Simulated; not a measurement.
**CH8NPSi: single-point calculation**

The run: single-point calculation of CH8NPSi. Method and program: RKS HSE06-d3bjatm/cc-pVDZ.

The geometry comes from this level: PBE0-D4/def2-TZVP.

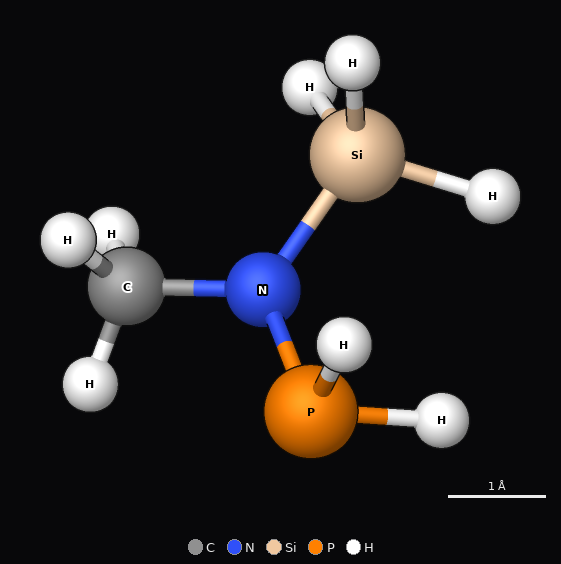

*The input geometry (ball-and-stick view, seen at a tilt).*

Input:
```yaml
crystal:
  periodic: [true, true, true]
  atoms:
    - {symbol: C, position_ang: [-0.515509, 1.358287, -0.645708]}
    - {symbol: N, position_ang: [-0.110216, -0.003005, -0.316862]}
    - {symbol: Si, position_ang: [1.156389, -0.275683, 0.829620]}
    - {symbol: P, position_ang: [-1.219345, -1.232959, -0.740499]}
    - {symbol: H, position_ang: [-1.031241, 1.372781, -1.609287]}
    - {symbol: H, position_ang: [-1.187343, 1.798136, 0.101630]}
    - {symbol: H, position_ang: [0.365399, 2.000413, -0.724882]}
    - {symbol: H, position_ang: [1.770587, -1.597474, 0.548502]}
    - {symbol: H, position_ang: [0.671203, -0.279051, 2.240406]}
    - {symbol: H, position_ang: [2.159172, 0.813583, 0.683071]}
    - {symbol: H, position_ang: [-0.306691, -2.315160, -0.867643]}
    - {symbol: H, position_ang: [-1.675504, -1.695070, 0.535553]}
basis:
  gaussian: {orbitals: cc-pVDZ, fitting: {mean_field: def2-universal-jkfit}}
hamiltonian: {xc: {name: HSE06}, dispersion: d3bjatm}
```

Run as:
```bash
dft run in.yaml --threads 4 --pin off --events-out ev --progress --plain --max-ram 10444MiB
```

What the program printed:
```
Error: YAML parse error: error: line 2 column 3: crystal: missing field `lattice` (a structure is typed as `lattice` and `atoms`, a molecule's as `atoms` in Å alone, or read from a run's directory, `checkpoint`)
 --> <input>:2:3
  |
1 | crystal:
2 |   periodic: [true, true, true]
  |   ^ crystal: missing field `lattice` (a structure is typed as `lattice` and `atoms`, a molecule's as `atoms` in Å alone, or read from a run's directory, `checkpoint`)
3 |   atoms:
4 |     - {symbol: C, position_ang: [-0.515509, 1.358287, -0.645708]}
  |
```

Outcome:

| quantity | value |
| --- | --- |
| outcome | refused by the program |
| hardware | 4 threads of Arm Neoverse V2, 23 GiB of memory available, shared host |

Diagnosis:

This input holds a deliberate fault: periodic. The program refused the input: “YAML parse error: error: line 2 column 3: crystal: missing field `lattice` (a structure is typed as `lattice` and `atoms`, a molecule's as `atoms` in Å alone, or read from a run's directory, `checkpoint`) --> <input>:2:3 | 1 | crystal: 2 | periodic: [true, true, true] | ^ crystal: missing field `lattice` (a structure …”

Cost: the run behind this (12 atoms in its input) lasted 0.05 s of wall time on 4 threads of Arm Neoverse V2. The machine was shared, so the time is rough. The program was a development build.
